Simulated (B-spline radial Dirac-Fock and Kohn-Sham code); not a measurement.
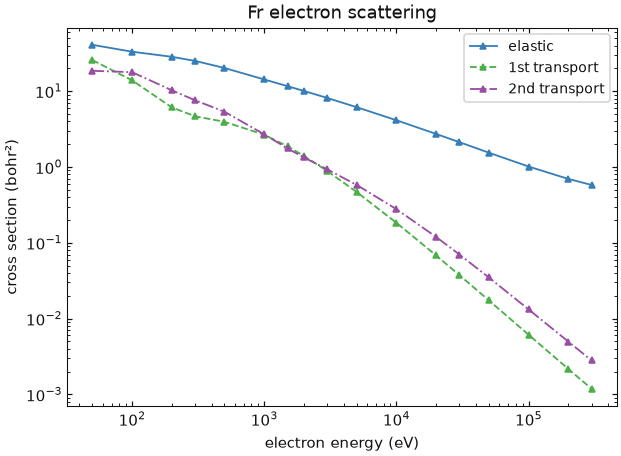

**Figure.** Integrated elastic and transport cross sections for electrons against energy. It refers to atomic Fr. Level of theory: Dirac partial waves in the static Dirac–Fock field with Furness–McCarthy exchange, no polarisation or absorption; calculated with a radial B-spline solver.

What can be read from it?

The elastic and first transport cross sections are 40.9 and 25.7 bohr² at 50.0 eV, 8.13 and 0.885 bohr² at 3.00 keV and 0.580 and 0.00119 bohr² at 300 keV. Their ratio rises overall from 1.6 to 490 as the scattering turns forward. The model is rough under about 200 eV.
